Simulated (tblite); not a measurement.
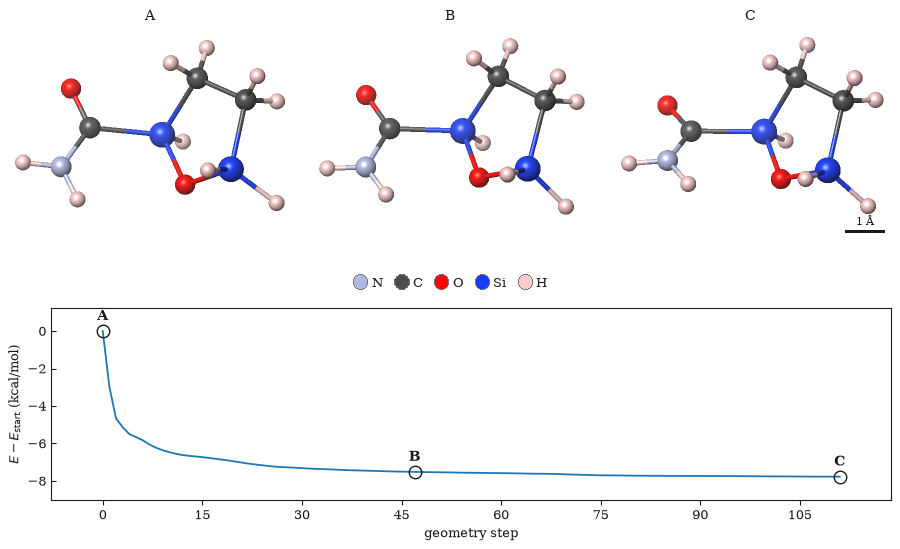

Frames of a relaxation of C$_{3}$H$_{9}$NO$_{2}$Si$_{2}$, marked on the history of the run. A ball-and-stick model, seen at a tilt.

Level of theory: tblite 0.8.0, GFN2-xTB geometry optimisation, gas phase. 

What happens along the run?

Answer. The largest move after the best rigid fit is that of an O atom, 0.72 Å. Largest moves by element: O 0.72 Å, H 0.66 Å, N 0.31 Å, C 0.20 Å, Si 0.12 Å. Some distances before and after: O–Si 1.729 → 1.646 Å, C–Si 1.952 → 1.907 Å, H–Si 1.497 → 1.456 Å, C–N 1.381 → 1.350 Å. Among the angles between lasting bonds that change: C–Si–O 112.6° → 106.5°, C–Si–C 111.5° → 116.6°, C–Si–H 110.8° → 115.2°. Among other motions, torsion angles change about C–Si by about 25°. Over 111 geometry steps the energy falls by 7.77 kcal/mol. From step 0 to 47: an H atom moves most (0.38 Å), energy −7.52 kcal/mol. From step 47 to 111: an O atom moves most (0.43 Å), energy −0.26 kcal/mol.

```tsv
step	E − E(0), kcal/mol
0	0.00
1	-2.98
2	-4.66
3	-5.14
4	-5.50
5	-5.66
6	-5.83
7	-6.05
8	-6.23
9	-6.36
10	-6.46
15	-6.73
21	-7.03
26	-7.24
31	-7.34
37	-7.43
42	-7.48
47	-7.52
53	-7.55
58	-7.58
63	-7.60
68	-7.63
74	-7.69
79	-7.72
84	-7.73
90	-7.73
95	-7.74
100	-7.76
106	-7.77
111	-7.77
```

Run time: the GFN2-xTB geometry optimisation behind this (17 atoms in its input) took 0.75 s of wall time on one thread of Arm Neoverse V2, with a peak memory of 0.18 GiB. The host was shared, so the time is rough.
